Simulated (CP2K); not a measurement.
**PBEsol0/SVP-MOLOPT-PBE-ae (ngrids 5, wavelet order 100) run of GeH2O2 (SMILES [OH][Ge][OH])**

Wanted: a structure relaxation of GeH2O2. 

The results are computed with CP2K 2026.2.

1 further run of the same task is left out (set aside as unsound or not needed).

### 1 The molecule

The species is GeH2O2 (5 atoms), meant as a singlet with charge 0. As SMILES, `[OH][Ge][OH]`. All atoms were displaced at random from a relaxed shape. The run starts from this shape.

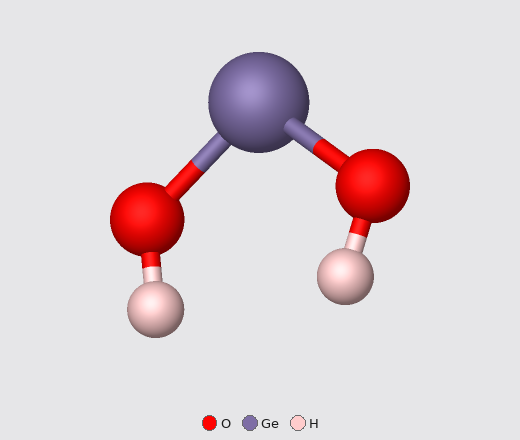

The structure, seen from a chosen angle (oxygen red, germanium purple, hydrogen pink).

### 2 A geometry optimisation at PBEsol0/SVP-MOLOPT-PBE-ae (ngrids 5, wavelet order 100)

run.py

```python
import numpy as np
from ase import Atoms
from ase.calculators.cp2k import CP2K
from ase.optimize import BFGS
from ase.io import write

atoms = Atoms(['O', 'Ge', 'O', 'H', 'H'],
              positions=[(-1.405902, -0.117405, -0.405577),
                         (-0.287412, -0.918948, 0.842141),
                         (1.240192, -0.102099, 0.607818),
                         (-0.885630, 0.568476, -0.918153),
                         (1.425378, 0.528517, -0.119436)])
atoms.set_cell([9.2, 9.2, 9.2])
atoms.center()
template = """
&FORCE_EVAL
  METHOD QUICKSTEP
  &DFT
    BASIS_SET_FILE_NAME BASIS_MOLOPT_UZH
    POTENTIAL_FILE_NAME POTENTIAL
    CHARGE 0
    MULTIPLICITY 1
    &QS
      METHOD GAPW
      EPS_DEFAULT 1.0E-10
    &END QS
    &MGRID
      CUTOFF 230
      REL_CUTOFF 40
      NGRIDS 5
    &END MGRID
    &POISSON
      PERIODIC NONE
      POISSON_SOLVER WAVELET
      &WAVELET
        SCF_TYPE 100
      &END WAVELET
    &END POISSON
    &SCF
      SCF_GUESS ATOMIC
      EPS_SCF 1.0E-07
      MAX_SCF 150
      ADDED_MOS 3
      &DIAGONALIZATION
        ALGORITHM STANDARD
      &END DIAGONALIZATION
      &MIXING
        METHOD DIRECT_P_MIXING
        ALPHA 0.4
      &END MIXING
    &END SCF
    &XC
      &XC_FUNCTIONAL
        &HYB_GGA_XC_PBE_SOL0
        &END HYB_GGA_XC_PBE_SOL0
      &END XC_FUNCTIONAL
      &HF
        FRACTION 0.25
        &SCREENING
          EPS_SCHWARZ 1.0E-09
          SCREEN_ON_INITIAL_P F
        &END SCREENING
        &INTERACTION_POTENTIAL
          POTENTIAL_TYPE COULOMB
        &END INTERACTION_POTENTIAL
        &MEMORY
          MAX_MEMORY 1750
        &END MEMORY
      &END HF
    &END XC
    &PRINT
      &MOMENTS
        PERIODIC F
        REFERENCE COM
        MAX_MOMENT 1
      &END MOMENTS
      &MULLIKEN OFF
      &END MULLIKEN
      &HIRSHFELD OFF
      &END HIRSHFELD
    &END PRINT
  &END DFT
  &SUBSYS
    &KIND O
      BASIS_SET SVP-MOLOPT-PBE-ae
      POTENTIAL ALL
    &END KIND
    &KIND Ge
      BASIS_SET SVP-MOLOPT-PBE-ae
      POTENTIAL ALL
    &END KIND
    &KIND H
      BASIS_SET SVP-MOLOPT-PBE-ae
      POTENTIAL ALL
    &END KIND
  &END SUBSYS
&END FORCE_EVAL
"""
cp2k = CP2K(command="cp2k.psmp -s", label="mol", inp=template, basis_set=None, basis_set_file=None, potential_file=None, pseudo_potential=None, xc=None, cutoff=None, max_scf=None, charge=None, uks=False,
            force_eval_method=None, print_level="LOW", poisson_solver=None, stress_tensor=False)
atoms.calc = cp2k
e0 = atoms.get_potential_energy()
dyn = BFGS(atoms, trajectory="opt.traj")
ok = dyn.run(fmax=0.01, steps=60)
e1 = atoms.get_potential_energy()
print("converged:", ok)
print(f"relaxation lowered the energy by {e0 - e1:.4f} eV to {e1:.6f} eV")
write("-", atoms, format="xyz")
```

Started as:

```sh
$ OMP_NUM_THREADS=2 python run.py
```

Log:

```text
Step     Time          Energy          fmax
BFGS:    0 hh:mm:ss   -60583.375674        2.350901
BFGS:    1 hh:mm:ss   -60583.473012        1.342576
BFGS:    2 hh:mm:ss   -60583.506128        0.459379
BFGS:    3 hh:mm:ss   -60583.511106        0.289791
BFGS:    4 hh:mm:ss   -60583.514403        0.272263
BFGS:    5 hh:mm:ss   -60583.518150        0.168186
BFGS:    6 hh:mm:ss   -60583.518901        0.140299
BFGS:    7 hh:mm:ss   -60583.520222        0.154794
BFGS:    8 hh:mm:ss   -60583.522369        0.217040
BFGS:    9 hh:mm:ss   -60583.524437        0.192807
BFGS:   10 hh:mm:ss   -60583.525131        0.085400
BFGS:   11 hh:mm:ss   -60583.525306        0.046553
BFGS:   12 hh:mm:ss   -60583.525401        0.041933
BFGS:   13 hh:mm:ss   -60583.525559        0.066249
BFGS:   14 hh:mm:ss   -60583.525844        0.091181
BFGS:   15 hh:mm:ss   -60583.526158        0.080441
BFGS:   16 hh:mm:ss   -60583.526346        0.046488
BFGS:   17 hh:mm:ss   -60583.526413        0.034870
BFGS:   18 hh:mm:ss   -60583.526443        0.031826
BFGS:   19 hh:mm:ss   -60583.526496        0.029149
BFGS:   20 hh:mm:ss   -60583.526544        0.026379
BFGS:   21 hh:mm:ss   -60583.526570        0.014568
BFGS:   22 hh:mm:ss   -60583.526580        0.008703
converged: True
relaxation lowered the energy by 0.1509 eV to -60583.526580 eV
5

O       3.267432676988783      4.659718029237178      4.228852306753989
Ge      4.240501060876910      3.834878898293512      5.468705606508273
O       5.816325698875577      4.629360234465731      5.246569229259084
H       3.663260729069790      5.357343819379635      3.697036701870204
H       5.930417583483198      5.287228742733677      4.553569239176951
```

mol.out, cut to the lines that bear on the results:

```text
CP2K| version string:                                       CP2K version 2026.2
[...]
 GLOBAL| Method name                                                        CP2K
[...]
 GLOBAL| Run type                                                   ENERGY_FORCE
[...]
                             - Atoms:                                          5
[...]
                             - Spherical basis functions:                     70
[...]
 Number of electrons:                                                         50
[...]
     1 P_Mix/Diag. 0.40E+00    9.8     0.36394710     -2226.3448243303 -2.23E+03
[...]
  *** SCF run converged in    14 steps ***
[...]
 ENERGY| Total FORCE_EVAL ( QS ) energy [hartree]          -2226.398186623662241
[...]
  *** SCF run converged in    10 steps ***
[...]
  Overlap energy of the core charge distribution:               0.00000240587907
  Self energy of the core charge distribution:               -683.57649721875589
  Core Hamiltonian energy:                                  -1715.78896287772977
  Hartree energy:                                             153.40847181877990
  Exchange-correlation energy:                                -15.99494600163531
  Hartree-Fock Exchange energy:                               -23.62434686251694
[...]
  Dipole moment [Debye]
    X=  0.4903157E+00 Y=  0.9217888E+00 Z= -0.9427028E+00  Total=      1.4066957
 ENERGY| Total FORCE_EVAL ( QS ) energy [hartree]          -2226.403498656143256
[...]
     1 P_Mix/Diag. 0.40E+00    7.9     0.00413
```

It took 41 min on 2 threads of Arm Neoverse V2, shared host; peak memory 0.69 GiB.

The path in brief:

```
step  energy from the first frame kept (eV)  largest force (eV/Å)
   0                                 0.0000                2.3509
   1                                -0.0973                1.3426
   2                                -0.1305                0.4594
   3                                -0.1354                0.2898
   4                                -0.1387                0.2723
   5                                -0.1425                0.1682
   6                                -0.1432                0.1403
   7                                -0.1445                0.1548
   8                                -0.1467                0.2170
   9                                -0.1488                0.1928
  10                                -0.1495                0.0854
  11                                -0.1496                0.0466
  12                                -0.1497                0.0419
  13                                -0.1499                0.0663
  14                                -0.1502                0.0912
  15                                -0.1505                0.0804
  16                                -0.1507                0.0465
  17                                -0.1507                0.0349
  18                                -0.1508                0.0318
  19                                -0.1508                0.0291
  20                                -0.1509                0.0264
  21                                -0.1509                0.0146
  22                                -0.1509                0.0087
```

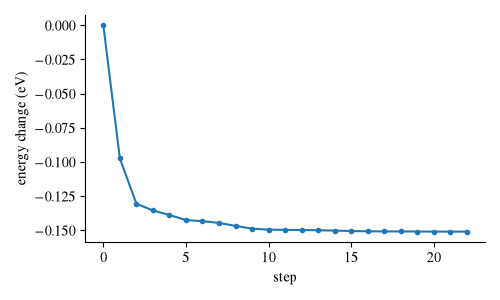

Energy along the run.

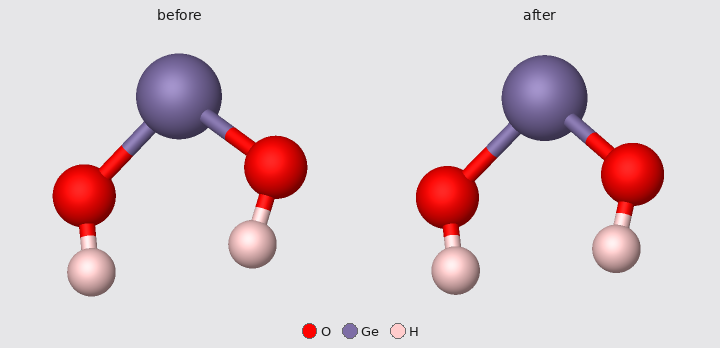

Before and after, at one scale.

After the run. Bond lengths: O1–Ge2 1.779 Å, Ge2–O3 1.779 Å, O1–H4 0.962 Å, O3–H5 0.962 Å. Angles: O1–Ge2–O3 101.0°, Ge2–O1–H4 119.8°, Ge2–O3–H5 120.0°.

### 3 What came out

At PBEsol0/SVP-MOLOPT-PBE-ae (ngrids 5, wavelet order 100):

| quantity | value |
| --- | --- |
| total energy at the end | -2226.40373 Eh |
| dipole moment | 1.41 D |

What this shows: At the final geometry: Bond lengths: O1–Ge2 1.779 Å, Ge2–O3 1.779 Å, O1–H4 0.962 Å, O3–H5 0.962 Å. Angles: O1–Ge2–O3 101.0°, Ge2–O1–H4 119.8°, Ge2–O3–H5 120.0°. The optimisation took 22 steps and changed the energy by -0.151 eV.
